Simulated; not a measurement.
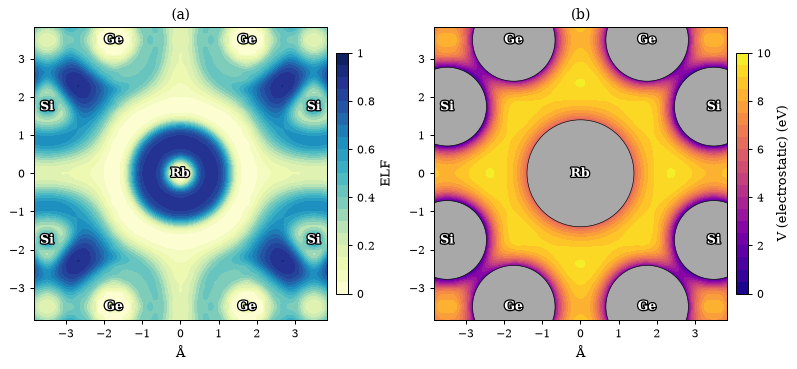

Figure. RbSi3Ge3. (a) electron localisation function; (b) electrostatic potential (local pseudopotential plus Hartree) felt by an electron on the (100) plane of the conventional cell. Grey discs cover the atomic cores in the potential map.

Space group Pm-3n; a structure generated by program, which may or may not match a known phase.

Level of theory: DFT PBE, scalar-relativistic, plane waves, PAW.

```cif
data_structure
_symmetry_space_group_name_H-M 'P 1'
_symmetry_Int_Tables_number 1
_cell_length_a 6.9831
_cell_length_b 6.9831
_cell_length_c 6.9831
_cell_angle_alpha 90.000
_cell_angle_beta 90.000
_cell_angle_gamma 90.000
_cell_volume 340.53
loop_
_atom_site_label
_atom_site_type_symbol
_atom_site_fract_x
_atom_site_fract_y
_atom_site_fract_z
_atom_site_occupancy
Rb1 Rb 0.50000 0.50000 0.50000 1
Rb2 Rb 0.00000 0.00000 0.00000 1
Si1 Si 0.50000 0.00000 0.75000 1
Si2 Si 0.75000 0.50000 0.00000 1
Si3 Si 0.00000 0.75000 0.50000 1
Si4 Si 0.50000 0.00000 0.25000 1
Si5 Si 0.25000 0.50000 0.00000 1
Si6 Si 0.00000 0.25000 0.50000 1
Ge1 Ge 0.00000 0.50000 0.75000 1
Ge2 Ge 0.75000 0.00000 0.50000 1
Ge3 Ge 0.50000 0.75000 0.00000 1
Ge4 Ge 0.00000 0.50000 0.25000 1
Ge5 Ge 0.25000 0.00000 0.50000 1
Ge6 Ge 0.50000 0.25000 0.00000 1
```

What does the map show?

Answer.
- The section cuts through Rb, Si and Ge sites.
- Si–Ge (2.47 Å): the ELF peaks at about 0.90 between the atoms.
- Rb–Si (3.90 Å): the ELF is about 0.05 at the midpoint; no shared electron pair shows on this line.
- Rb–Ge (3.90 Å): the ELF is about 0.05 at the midpoint: no shared electron pair shows on this line.
- The features right at Rb lie inside the PAW spheres, where the map follows smoothed inner orbitals and isn't to be read closely.
- Outside the cores the potential energy rises away from the atoms and is highest about 2.0 Å from the nearest atoms; its zero is arbitrary.

Does the calculation make it a metal, or give it a gap?

Answer. It is gapless in this calculation (a metal or semimetal).

Cost: the PBE single point behind this (14 atoms in its input) took 48 s (wall time) on 4 threads of Intel Xeon Platinum 8259CL (Skylake/Cascade Lake), with a peak memory of 1.8 GiB. Command: `dft run input.yaml --threads 4 --pin off --max-ram 8192MiB --backend cpu --events-out ev --progress --plain --runs-dir out`. The host was shared, and the program was a development build.
